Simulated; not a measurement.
**Geometry relaxation, with input and output: Sb2PdN4 (part 1 of 3)**

System: Sb2PdN4 (7 atoms in the cell).
Method: DFT, r2SCAN+rVV10, plane waves, PAW, no spin polarisation.

The structure was built on a prototype by a generator; it need not be a known phase. The geometry comes from this level: PBEsol.

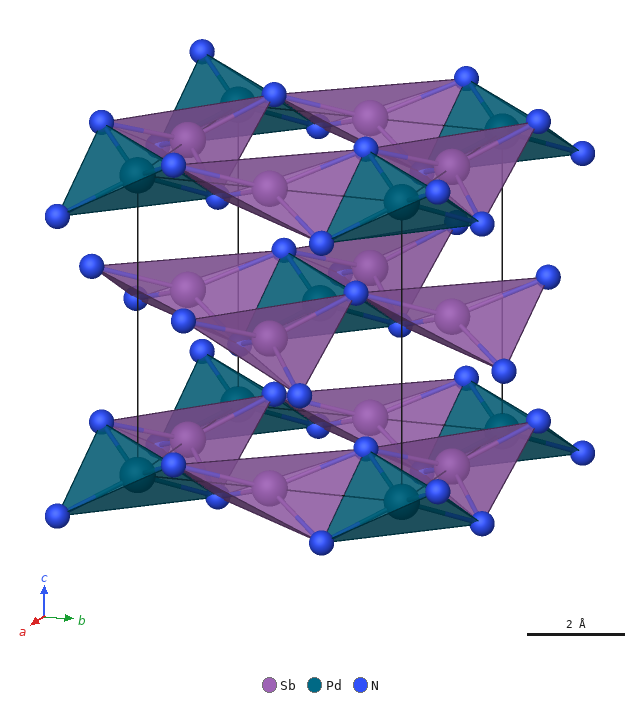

**Figure 1.** The starting structure (polyhedral view of the cell 2 times as large as that of the calculation, set on its symmetry axes, seen slightly off an axis; polyhedra are completed across the faces of the cell). An atom can appear more than once, as a periodic image.

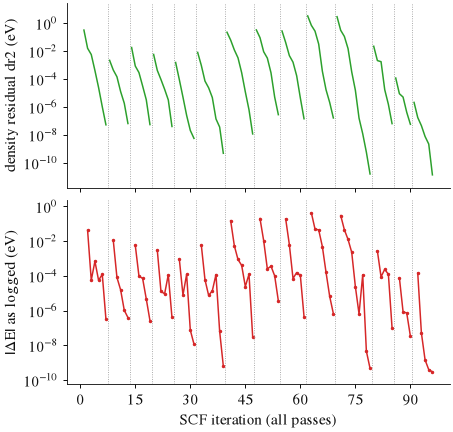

**Figure 2.** Convergence of the self-consistent field: density residual dr2 and size of the energy change against the SCF iteration. The dotted lines part the SCF passes of the relaxation: geometry steps, rejected trials and re-solves on a re-selected basis. The 14 passes take 5 to 10 iterations each, 96 in all.

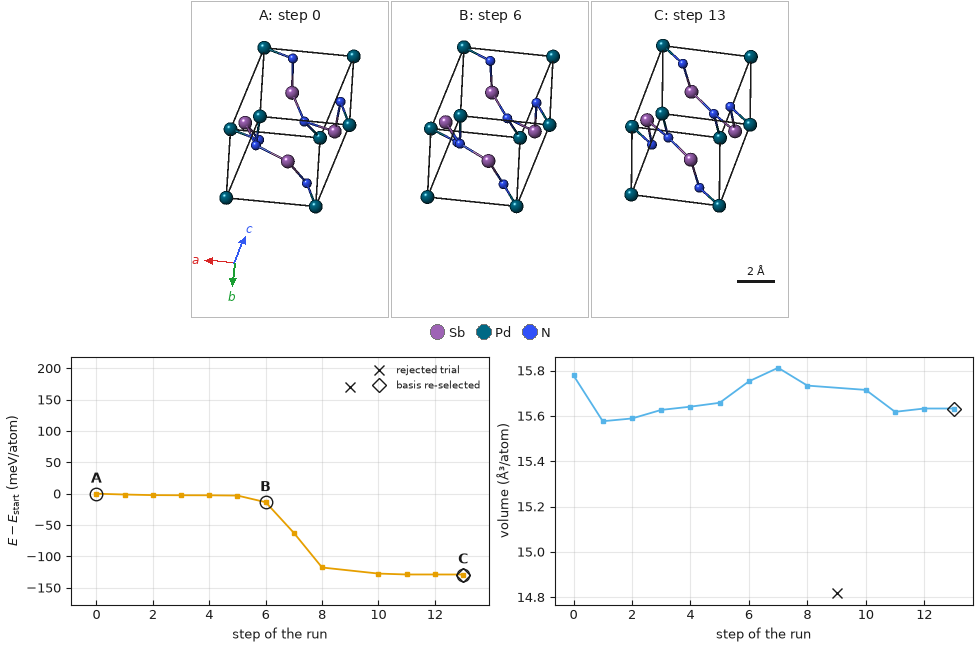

**Figure 3.** Frames of the relaxation (ball-and-stick view of the cell of the calculation, seen at an oblique angle) above the curves, on which the letters mark them (the first geometry is step 0 here and step 1 in the log).

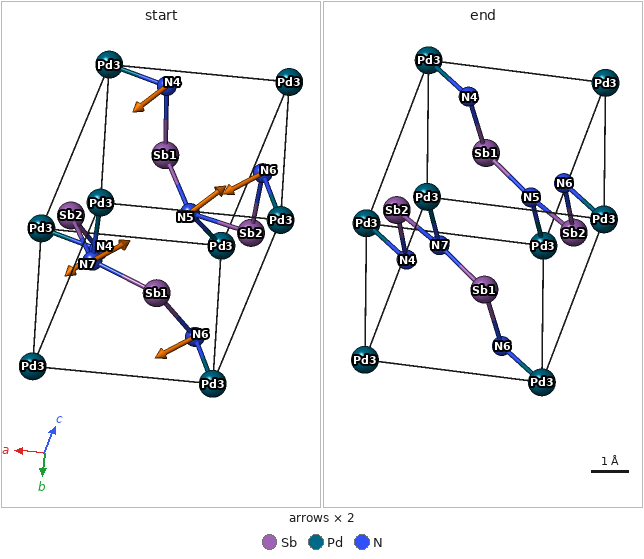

**Figure 4.** Before (left) and after (right) the relaxation, at one scale (ball-and-stick view of the cell of the calculation, seen at an oblique angle). The orange arrows give the displacements (without the part carried along by the change of the cell), magnified 2 times. Over 12 geometry steps the energy falls by 129 meV per atom. Largest force component: 0.13 eV/Å at the start, 0.0013 eV/Å at the end. The pressure goes from −0.30 to 0.00 GPa. The line search rejected the trial step at point 9 (counted from 0) and went back. The largest moves relative to the cell, 0.64 Å, are those of N4, N5, N6 and N7. Sb and Pd stay in place. Cell: a = b = c 5.246 → 5.219 Å (−0.5 %), α 112.1° → 109.9°, β 112.1° → 109.9°, γ 104.3° → 108.6°. Volume −0.9 %. Among the contacts that change: Sb1–N4 2.193 → 2.127 Å, Pd3–N4 1.943 → 1.934 Å. Among the angles that change: N4–Pd3–N6 139.2° → 180.0°, N4–Sb1–N6 144.0° → 180.0°, Sb1–N5–Sb2 141.6° → 170.0°. The space group (tolerance 0.01 Å) goes from I-42m (No. 121) to I4/mmm (No. 139). A last SCF at the same geometry on a re-selected plane-wave basis shifts the energy by next to nothing (0.0 meV per atom). (Atoms are counted from 1 in the order of the input.)

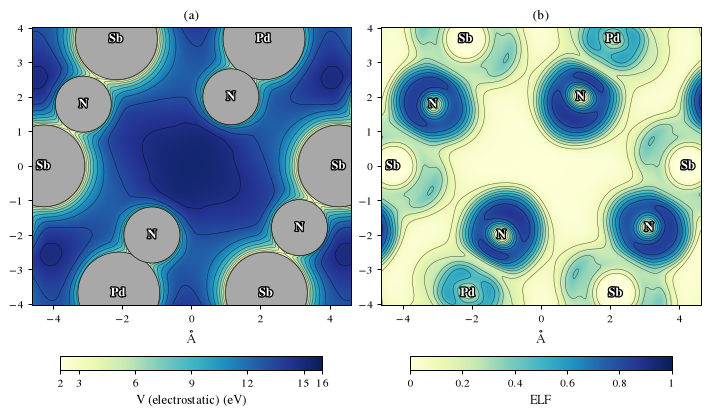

**Figure 5.** (a) electrostatic potential energy of an electron; (b) ELF on the (111) plane of the conventional cell. Grey discs, where drawn, cover atomic cores. Atoms in the plane: Sb, Pd and N. Pd–N (1.93 Å): the ELF is about 0.25 at the midpoint. Sb–N (2.13 Å): the ELF is about 0.35 at the midpoint. The strong features right at Pd lie inside the PAW spheres (semicore, d or f shells) and say nothing about bonding. Outside the cores the potential energy rises away from the atoms and is highest about 2.3 Å from the nearest atoms; outside the discs it spans about 13 eV, and its zero is arbitrary. Core electrons are frozen (PAW), so the fields are smoothed inside the atomic spheres.

The input that produced these results follows, with the program's output.

Input file:
```yaml
crystal:
  lattice:
    - [-2.9280631272, 2.9280631272, 3.220646372]
    - [2.9280631272, -2.9280631272, 3.220646372]
    - [2.9280631272, 2.9280631272, -3.220646372]
  atoms:
    - { symbol: Sb, position: [0.5, 0.0, 0.5] }
    - { symbol: Sb, position: [0.0, 0.5, 0.5] }
    - { symbol: Pd, position: [0.0, 0.0, 0.0] }
    - { symbol: "N", position: [0.6749202824, 0.1147660412, 0.0] }
    - { symbol: "N", position: [0.3250797176, 0.3250797176, 0.4398457588] }
    - { symbol: "N", position: [0.1147660412, 0.6749202824, 0.0] }
    - { symbol: "N", position: [0.8852339588, 0.8852339588, 0.5601542412] }
kpoints:
  mp_grid: { grid: [6, 6, 6] }
hamiltonian:
  xc: r2scan
  dispersion: rvv10
scf:
  occupations: { method: fermi_dirac, width: 0.03 }
relax:
  f_tol: 0.01
  cell: {}
  max_steps: 120
output:
  write_density: true
  write_potential: true
  elf: true
  volumetric_format: npy
```

Run as:
```bash
dft run input.yaml --threads 4 --pin off --max-ram 4608MiB --backend cpu --events-out ev --progress --plain --runs-dir out
```

Output:
```
Engine: dft, aarch64-unknown-linux-gnu
Pseudopotentials: kind: paw
Pseudopotential: Sb, paw, valence charge 15, recommended cutoff 500 eV (meta_gga), Sb.paw
Pseudopotential: Pd, paw, valence charge 18, recommended cutoff 500 eV (meta_gga), Pd.paw
Pseudopotential: N, paw, valence charge 5, recommended cutoff 500 eV (meta_gga), N.paw
Functional definition: r2SCAN+rVV10
  parameter k0 = 0.174
  parameter k1 = 0.065
  parameter a1 = 4.9479
  exchange = r2scan_x(k0 = k0, k1 = k1, a1 = a1)
  correlation = r2scan_c + rvv10(11.95, 0.0093)
Crystal: 7 atoms, lattice volume = 110.450 Å³
Basis set: ecut = 500 eV, 2835 PW (Γ), exchange–correlation on 180×180×180 points (64 copies of the dense FFT grid, shifted against one another)
Bands: 41, of which v1, the nominal top of the filled ones, is band 34 counted from 1 (33 counted from 0)
Symmetry: 8 space group operations
Space group: I-42m (ITA 121), of the structure as read, at distance tolerance 4.8e-5 Å
k-points: 30 of 216 (time reversal used)
Non-local potential: Sb, projectors of the file, l = 0: 2, l = 1: 2, l = 2: 2, l = 3: 2
Non-local potential: Pd, projectors of the file, l = 0: 2, l = 1: 2, l = 2: 2, l = 3: 1
Non-local potential: N, projectors of the file, l = 0: 2, l = 1: 2, l = 2: 1
PAW form: soft (Blöchl's): semilocal exchange-correlation on the pseudo side does not see the compensation charge
rVV10 density: all electrons in the spheres
PAW frozen core: Sb, regenerated for the run's functional (the file was generated under x = pbe(κ = 0.804, μ = 0.2195149727645171), c = pbe(β = 0.06672455060314922))
PAW frozen core: Pd, regenerated for the run's functional (the file was generated under x = pbe(κ = 0.804, μ = 0.2195149727645171), c = pbe(β = 0.06672455060314922))
PAW frozen core: N, regenerated for the run's functional (the file was generated under x = pbe(κ = 0.804, μ = 0.2195149727645171), c = pbe(β = 0.06672455060314922))
PAW one-centre angular grid: Sb, 590 points (default); XC on 160 Gauss nodes
PAW one-centre angular grid: Pd, 590 points (default); XC on 160 Gauss nodes
PAW one-centre angular grid: N, 302 points (default); XC on 160 Gauss nodes
Initial density: superposition of atomic densities (neutral atoms: chi_scale 0, normalization atom), corrected by the library's trained network
Initial wavefunctions: pseudopotential atomic-orbital guess
Functional: x = r2scan, c = r2scan + rvv10(b = 11.95, C = 0.0093); τ floored in thin density (d = 2e-4 eV/Å³)
SCF iter   1: F=—  HF=-21507.155107 eV  |F-HF|=—  |Δ(HF+E_count)|=         —  Δρ=2.24e-2  dr2=3.26e-1  dr2_τ=1.96e-1  ethr=1.77e-3  ⟨swp⟩=6.1  Hψ=5014  notcnv=0  defer=1
preconditioner: auto → LDOS  [metal: Δε(μ)=0.033 eV  Ē_g=9.422 eV  σ=0.030 eV  W_gap=0.27  n_scr=26 (ndim 8)  ℏωp=22.3 eV  f_vac=0.073  D(μ)=3.46/eV (n_scr^D=18)  β→1.0]
SCF iter   2: F=—  HF=-21507.197600 eV  |F-HF|=—  |Δ(HF+E_count)|=   4.25e-2  Δρ=3.89e-3  dr2=1.62e-2  dr2_τ=3.34e-3  ethr=4.79e-4  ⟨swp⟩=2.8  Hψ=2454  notcnv=0  defer=41
SCF iter   3: F=—  HF=-21507.197658 eV  |F-HF|=—  |Δ(HF+E_count)|=   5.75e-5  Δρ=2.19e-3  dr2=5.76e-3  dr2_τ=1.01e-4  ethr=2.38e-5  ⟨swp⟩=2.0  Hψ=1876  notcnv=0  defer=41
SCF iter   4: F=—  HF=-21507.196957 eV  |F-HF|=—  |Δ(HF+E_count)|=   7.00e-4  Δρ=5.82e-4  dr2=4.11e-4  dr2_τ=3.63e-5  ethr=8.47e-6  ⟨swp⟩=2.1  Hψ=1669  notcnv=0  defer=41
SCF iter   5: F=—  HF=-21507.196902 eV  |F-HF|=—  |Δ(HF+E_count)|=   5.57e-5  Δρ=1.66e-4  dr2=2.46e-5  dr2_τ=1.63e-6  ethr=6.04e-7  ⟨swp⟩=2.0  Hψ=1594  notcnv=0  defer=41
SCF iter   6: F=—  HF=-21507.197026 eV  |F-HF|=—  |Δ(HF+E_count)|=   1.25e-4  Δρ=3.54e-5  dr2=1.06e-6  dr2_τ=8.66e-8  ethr=3.61e-8  ⟨swp⟩=2.0  Hψ=1662  notcnv=0  defer=41
SCF iter   7: F=-21507.197027 eV  HF=-21507.197027 eV  |F-HF|=4.86e-9  |Δ(HF+E_count)|=   3.29e-7  Δρ=8.33e-6  dr2=5.33e-8  dr2_τ=5.71e-9  ethr=1.47e-10  ⟨swp⟩=9.9  Hψ=8489  notcnv=0
SCF 1 converged in 7 iterations: F = -21507.197027 eV  dr2 = 5.33e-8
  greatest PAW one-centre occupation: 1.003 electrons in one spin orbital (limit 2), on the Pd atom at site 2 (counted from 0), in its partial waves of l = 0
relax step   1: F+E_penalty+E_count = -21507.19702665 eV  Δ(F+E_penalty+E_count) = +0.000e0 eV  max|allowed force component| = 1.324e-1 eV/Å  Δτ_max = 0.0000 Å  P = -0.301 GPa  Ω = 110.450 Å³  (7 SCF iters, dr2 threshold 1.00e-7 eV, accepted)
Crystal: 7 atoms, lattice volume = 109.035 Å³
Basis set: ecut = 500 eV, 2787 PW (Γ), exchange–correlation on 180×180×180 points (64 copies of the dense FFT grid, shifted against one another)
rVV10 density: all electrons in the spheres
Initial density: handed on by an earlier stage of this run
Initial wavefunctions: those handed on with the density
iter 1 solved again at ethr=3.38e-6 eV; its pass at ethr=3.10e-3 eV (dr2=2.30e-3 eV) is discarded
SCF iter   1: F=—  HF=-21507.194816 eV  |F-HF|=—  |Δ(HF+E_count)|=         —  Δρ=1.78e-3  dr2=2.22e-3  dr2_τ=1.91e-2  ethr=3.38e-6  ⟨swp⟩=2.8  Hψ=6913  notcnv=0
preconditioner: auto → LDOS  [metal: Δε(μ)=0.025 eV  Ē_g=9.484 eV  σ=0.030 eV  W_gap=0.20  n_scr=26 (ndim 8)  ℏωp=22.5 eV  f_vac=0.069  D(μ)=3.81/eV (n_scr^D=26)  β→1.0]
SCF iter   2: F=—  HF=-21507.206047 eV  |F-HF|=—  |Δ(HF+E_count)|=   1.12e-2  Δρ=6.89e-4  dr2=4.50e-4  dr2_τ=2.13e-5  ethr=3.27e-6  ⟨swp⟩=2.0  Hψ=2430  notcnv=0
SCF iter   3: F=—  HF=-21507.206130 eV  |F-HF|=—  |Δ(HF+E_count)|=   8.26e-5  Δρ=3.08e-4  dr2=1.47e-4  dr2_τ=8.21e-6  ethr=6.61e-7  ⟨swp⟩=2.1  Hψ=1769  notcnv=0
SCF iter   4: F=—  HF=-21507.206114 eV  |F-HF|=—  |Δ(HF+E_count)|=   1.60e-5  Δρ=1.04e-4  dr2=1.30e-5  dr2_τ=8.50e-7  ethr=2.15e-7  ⟨swp⟩=1.9  Hψ=1751  notcnv=0
SCF iter   5: F=—  HF=-21507.206112 eV  |F-HF|=—  |Δ(HF+E_count)|=   1.06e-6  Δρ=3.50e-5  dr2=1.87e-6  dr2_τ=2.51e-8  ethr=1.91e-8  ⟨swp⟩=2.0  Hψ=2126  notcnv=0
SCF iter   6: F=-21507.206112 eV  HF=-21507.206112 eV  |F-HF|=5.58e-8  |Δ(HF+E_count)|=   4.03e-7  Δρ=6.83e-6  dr2=6.58e-8  dr2_τ=2.62e-9  ethr=1.03e-9  ⟨swp⟩=9.4  Hψ=8652  notcnv=0
SCF 2 converged in 6 iterations: F = -21507.206112 eV  dr2 = 6.58e-8
[... from here on the iterations of each SCF are left out, up to the last one ...]
relax step   2: F+E_penalty+E_count = -21507.20611203 eV  Δ(F+E_penalty+E_count) = -9.085e-3 eV  max|allowed force component| = 7.421e-2 eV/Å  Δτ_max = 0.0135 Å  P = +0.147 GPa  Ω = 109.035 Å³  energy of the carried Pulay correction = +6.552e-4 eV  (6 SCF iters, dr2 threshold 7.00e-7 eV, accepted)
Crystal: 7 atoms, lattice volume = 109.120 Å³
Basis set: ecut = 500 eV, 2779 PW (Γ), exchange–correlation on 180×180×180 points (64 copies of the dense FFT grid, shifted against one another)
rVV10 density: all electrons in the spheres
preconditioner: auto → LDOS  [metal: Δε(μ)=0.057 eV  Ē_g=9.515 eV  σ=0.030 eV  W_gap=0.40  n_scr=26 (ndim 8)  ℏωp=22.5 eV  f_vac=0.068  D(μ)=4.30/eV (n_scr^D=42)  β→1.0]
SCF 3 converged in 6 iterations: F = -21507.212897 eV  dr2 = 5.54e-8
relax step   3: F+E_penalty+E_count = -21507.21289715 eV  Δ(F+E_penalty+E_count) = -6.785e-3 eV  max|allowed force component| = 2.788e-2 eV/Å  Δτ_max = 0.0249 Å  P = +0.033 GPa  Ω = 109.120 Å³  energy of the carried Pulay correction = +6.157e-4 eV  (6 SCF iters, dr2 threshold 3.59e-7 eV, accepted)
Crystal: 7 atoms, lattice volume = 109.385 Å³
rVV10 density: all electrons in the spheres
preconditioner: auto → LDOS  [metal: Δε(μ)=0.026 eV  Ē_g=9.517 eV  σ=0.030 eV  W_gap=0.21  n_scr=26 (ndim 8)  ℏωp=22.5 eV  f_vac=0.068  D(μ)=4.23/eV (n_scr^D=42)  β→1.0]
SCF 4 converged in 6 iterations: F = -21507.214269 eV  dr2 = 4.05e-8
```

Time and hardware: the r2SCAN+rVV10 relaxation behind this (7 atoms in its input) needed 1.8 min of wall time on 4 threads of Arm Neoverse V2, with a peak memory of 0.86 GiB. The host was shared with other jobs. The program was a development build.
